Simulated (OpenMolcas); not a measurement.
## Run report: CSe, excited-state calculation (part 1 of 4)

- system: CSe, SMILES [C][Se]
- method: CASPT2/ANO-S-VDZP (OpenMolcas 26.06)

The geometry comes from this level: PBE0-D4/def2-TZVP.

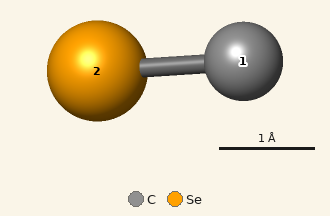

Fig. 1: The input geometry (ball-and-stick view, seen at a tilt; atoms are numbered from 1 in the order of the input). Bond lengths as drawn: C–Se 1.67 Å.

Results in brief

| quantity | value |
| --- | --- |
| outcome | converged |
| total energy | −2437.889522 hartree |
| CASSCF energy | −2437.762880 hartree |
| basis functions | 41 |
| hardware | 1 thread of Arm Neoverse V1, 24 GiB of memory available, shared host |
| wall time | 7.8 s |
| peak memory | 0.38 GiB |

Remarks

Settings chosen away from the usual ones: roots set to 3 (from default).

The input
```
>>> EXPORT MOLCAS_PRINT=2
&GATEWAY
COORD=geom.xyz
BASIS=ANO-S-VDZP
GROUP=NoSym
&SEWARD
&RASSCF
FILEORB=$CurrDir/step2.RasOrb
SPIN=1
NACTEL=8 0 0
INACTIVE=16
RAS2=8
CIROOT=3 3 1
ORBLISTING=Few
&CASPT2
RMULTISTATE=all
SHIFT=0.3
```

File geom.xyz
```
2

C      0.000000     0.000000    -0.008520
Se     0.000000     0.000000     1.662780
```

Command:
```bash
export MOLCAS_MEM=1860
pymolcas step13.inp > step13.log
```

What the program printed
```
--- Start Module: gateway ---

                                              &GATEWAY

                       available to each process: 1.9 GB of memory, 1 thread

++    Symmetry information:
      ---------------------

                    Character Table for C1

                             E
                    a        1  x, y, xy, Rz, z, xz, Ry, yz, Rx, I
--

++    Basis set information:
      ----------------------

      Basis set label: C.ANO-S...3S2P1D.

      Electronic valence basis set:
      ------------------
      Associated Effective Charge   6.000000 au
      Associated Actual Charge      6.000000 au
      Nuclear Model: Point charge

      Shell  nPrim  nBasis  Cartesian Spherical Contaminant
         s      10       3        X
         p       6       2        X
         d       3       1                 X

      Basis set label: SE.ANO-S...5S4P2D.

      Electronic valence basis set:
      ------------------
      Associated Effective Charge  34.000000 au
      Associated Actual Charge     34.000000 au
      Nuclear Model: Point charge

      Shell  nPrim  nBasis  Cartesian Spherical Contaminant
         s      17       5        X
         p      15       4        X
         d       9       2                 X
--

++    Molecular structure info:
      -------------------------

                    ************************************************
                    **** Cartesian Coordinates / bohr, angstrom ****
                    ************************************************

     Center  Label                x              y              z                     x              y              z
        1      C1               0.000000       0.000000      -0.016100              0.000000       0.000000      -0.008520
        2      SE2              0.000000       0.000000       3.142199              0.000000       0.000000       1.662780
--

            Nuclear Potential Energy             64.59172557 au

--- Stop Module: gateway /rc=_RC_ALL_IS_WELL_ ---

--- Start Module: seward ---

                                              &SEWARD

                       available to each process: 1.9 GB of memory, 1 thread

               SEWARD will generate:
                  Multipole Moment integrals up to order  2
                  Kinetic Energy integrals
                  Nuclear Attraction integrals (point charge)
                  One-Electron Hamiltonian integrals
                  Velocity integrals
                  Orbital angular momentum around (  0.0000   0.0000   2.7299 )
                  Velocity quadrupole around (  0.0000   0.0000   2.7299 )
                  Two-Electron Repulsion integrals

                   Integrals are discarded if absolute value <: 1.00E-14
                   Integral cutoff threshold is set to       <: 1.00E-16

            Nuclear Potential Energy             64.59172557 au

      Basis set specifications :
      Symmetry species         a
      Basis functions           41

--- Stop Module: seward /rc=_RC_ALL_IS_WELL_ ---
--- Module seward spent 1 second ---

--- Start Module: rasscf ---

                                              &RASSCF

                       available to each process: 1.9 GB of memory, 1 thread

      Header of the ONEINT file:
      --------------------------

      OrdInt status: non-squared

      Cartesian coordinates in angstrom:
      -----------------------------------------------------
      No.  Label        X            Y            Z
      -----------------------------------------------------
       1   C1         0.00000000   0.00000000  -0.00852000
       2   SE2        0.00000000   0.00000000   1.66278000
      -----------------------------------------------------
      Nuclear repulsion energy =   64.59172557

++    Wave function specifications:
      -----------------------------

      Number of closed shell electrons          32
      Number of electrons in active shells       8
      Max number of holes in RAS1 space          0
      Max nr of electrons in RAS3 space          0
      Number of inactive orbitals               16
      Number of active orbitals                  8
      Number of secondary orbitals              17
      Spin quantum number                      0.0
      State symmetry                             1
--

++    Orbital specifications:
      -----------------------

      Symmetry species                           1
                                                 a
      Frozen orbitals                            0
      Inactive orbitals                         16
      Active orbitals                            8
      RAS1 orbitals                              0
      RAS2 orbitals                              8
      RAS3 orbitals                              0
      Secondary orbitals                        17
      Deleted orbitals                           0
      Number of basis functions                 41
--

++    CI expansion specifications:
      ----------------------------

      Number of CSFs                          1764
      Number of spin combinations             2485
      Number of determinants                  4900
      Number of root(s) required                 3
      Root chosen for geometry opt.              3
      CI roots used                              1     2     3
      weights                                0.333 0.333 0.333
      highest root included in the CI            3
      max. size of the explicit Hamiltonian    200
--

++    Optimization specifications:
      ----------------------------

      RASSCF algorithm: Conventional
      Maximum number of macro iterations       200
      Maximum number of SX iterations          100
      Threshold for RASSCF energy            1.000E-08
      Threshold for max MO rotation          1.000E-01
      Threshold for max BLB element          1.000E-04
      Level shift parameter                  5.000E-01
      Make Quasi-Newton update
--

      The MO-coefficients are taken from the file:
      step2.RasOrb
      Title: RASSCF average (pseudo-natural) orbitals

      Total molecular charge    0.00

      ************************************************************************************************************************
      *                                            Wave function control section                                             *
      ************************************************************************************************************************

                                         RASSCF iterations: Energy and convergence statistics
                                         ----------------------------------------------------

          iter iter root      energy       change     param      element    value   shift minimum  type update hh:mm:ss
 Nr of preliminary CI iterations:   5
      Total energies have been shifted. Add                -2000.00 au
        1   1   19    0  -437.61782540    0.00E+00  -1.20E-01*  21  30 1  4.43E-02*  0.14   0.00    SX    NO    0:00:00
        2   6   13    0  -437.63253341   -1.47E-02* -3.82E-02   21  30 1  1.80E-02*  0.11   0.00    SX    NO    0:00:00
        3   5   11    0  -437.63459177   -2.06E-03*  1.92E-02   21  30 1  7.16E-03*  0.10   0.00    SX    NO    0:00:00
        4   6   10    0  -437.63507547   -4.84E-04* -1.23E-02   21  30 1  3.05E-03*  0.10   0.00    SX    NO    0:00:00
        5   6   10    0  -437.63519567   -1.20E-04* -1.24E-02   21  30 1  1.40E-03*  0.10   2.07    LS   YES    0:00:00
        6   6    9    0  -437.63524126   -4.56E-05* -1.26E-02   20  30 1 -5.49E-04*  0.10   1.09    QN   YES    0:00:00
        7   4    9    0  -437.63525956   -1.83E-05* -5.89E-02   20  30 1 -4.00E-04*  0.10   2.50    QN   YES    0:00:00
        8   6    9    0  -437.63531565   -5.61E-05* -4.52E-02   19  29 1 -5.11E-04*  0.10   1.58    QN   YES    0:00:00
        9   5    9    0  -437.63534492   -2.93E-05*  4.79E-02   19  29 1 -5.57E-04*  0.10   1.98    QN   YES    0:00:00
       10   7    9    0  -437.63537385   -2.89E-05* -3.19E-02   20  30 1  5.15E-04*  0.11   1.74    QN   YES    0:00:00
       11   5    9    0  -437.63539292   -1.91E-05* -1.46E-02   20  30 1  2.83E-04*  0.11   1.55    QN   YES    0:00:00
       12   5    8    0  -437.63539989   -6.97E-06* -4.32E-03   21  30 1  1.03E-04*  0.11   1.35    QN   YES    0:00:00
       13   4    8    0  -437.63540133   -1.45E-06*  3.22E-03   20  30 1 -9.05E-05   0.11   1.40    QN   YES    0:00:00
       14   5    6    0  -437.63540171   -3.72E-07*  8.19E-04   20  30 1 -5.77E-05   0.11   1.33    QN   YES    0:00:00
       15   4    6    0  -437.63540177   -6.60E-08* -2.30E-04   18  41 1 -1.66E-05   0.11   1.23    QN   YES    0:00:00
       16   3    5    0  -437.63540178   -6.62E-09   1.80E-04   18  41 1 -7.61E-06   0.11   1.22    QN   YES    0:00:00
      Convergence after 16 iterations
       17   3    5    0  -437.63540178   -6.49E-10   1.80E-04   20  30 1  1.98E-06   0.11   1.22    QN   YES    0:00:00

      ************************************************************************************************************************
                                                      Wave function printout:
                       occupation of active orbitals, and spin coupling of open shells (u,d: Spin up or down)
      ************************************************************************************************************************

      Note: transformation to natural orbitals
      has been made, which may change the order of the CSFs.

      printout of CI-coefficients larger than  0.05 for root  1
      energy=   -2437.762880
      conf/sym  11111111     Coeff  Weight
             1  22220000  -0.94710 0.89700
             7  22u20d00   0.05211 0.00272
            18  22202000   0.12240 0.01498
            29  22udud00   0.10673 0.01139
            60  22020200   0.11625 0.01351
            72  2ud20ud0   0.05015 0.00252
            90  20220200   0.05485 0.00301
            93  20220020   0.05030 0.00253
           118  22uudd00   0.08850 0.00783
           125  2u2ud0d0   0.06206 0.00385
           138  2uu20dd0   0.06209 0.00386

      printout of CI-coefficients larger than  0.05 for root  2
      energy=   -2437.579687
      conf/sym  11111111     Coeff  Weight
            10  2u22d000   0.94555 0.89406
            38  2u2d2000  -0.10463 0.01095
            48  u22d2000  -0.07672 0.00589
            69  2ud2ud00  -0.09475 0.00898
            79  u2d2ud00  -0.06346 0.00403
            91  2022u0d0  -0.06407 0.00410
           101  ud22u0d0  -0.06504 0.00423
           136  2uu2dd00   0.05219 0.00272
           334  2uud2d00   0.11526 0.01328
           395  2u02d200   0.13548 0.01835
           535  0u22d200  -0.05178 0.00268

      printout of CI-coefficients larger than  0.05 for root  3
      energy=   -2437.563638
      conf/sym  11111111     Coeff  Weight
             3  222u0d00  -0.12753 0.01626
             6  22u2d000   0.94760 0.89795
            28  22ud2000   0.12856 0.01653
            59  2202ud00   0.13976 0.01953
           336  2uud20d0  -0.05019 0.00252
           435  20u2d200  -0.07419 0.00550
           440  20u2d020  -0.05828 0.00340
           455  udu2d200  -0.06559 0.00430
           475  02u2d200  -0.05949 0.00354

      Natural orbitals and occupation numbers for root  1
      sym 1:   1.969699   1.956408   1.932785   1.931054   0.080777   0.083149   0.035151   0.010977

      Natural orbitals and occupation numbers for root  2
      sym 1:   1.957242   1.003847   1.921596   1.966596   1.029010   0.087016   0.028031   0.006662

      Natural orbitals and occupation numbers for root  3
      sym 1:   1.972960   1.947094   1.013016   1.972309   0.992163   0.061614   0.031020   0.009824

      ************************************************************************************************************************
      *                                                    Final results                                                     *
      ************************************************************************************************************************

++    Final optimization conditions:
      ------------------------------

      Average CI energy                           -2437.63540178
      RASSCF energy for state  3                  -2437.56363786
      Super-CI energy                                -0.00000000
      RASSCF energy change                            0.00000000
      Max change in MO coefficients              -2.127E-04
      Max non-diagonal density matrix element     1.798E-04
      Maximum BLB matrix element                  1.978E-06
      (orbital pair  20,  30 in symmetry   1)
      Norm of electronic gradient            5.604E-02
--

      Final state energy(ies):
      ------------------------

::    RASSCF root number  1 Total energy:  -2437.76288024
::    RASSCF root number  2 Total energy:  -2437.57968723
::    RASSCF root number  3 Total energy:  -2437.56363786

++    Molecular orbitals:
      -------------------

      Pseudonatural active orbitals and approximate occupation numbers

      Molecular orbitals for symmetry species 1: a

      Orbital                 1         2         3         4         5         6         7         8         9        10
      Energy          -460.8764  -60.6819  -54.2838  -54.2833  -54.2828  -11.2988   -8.9515   -6.6848   -6.6836   -6.6784
      Occ. No.           2.0000    2.0000    2.0000    2.0000    2.0000    2.0000    2.0000    2.0000    2.0000    2.0000
```
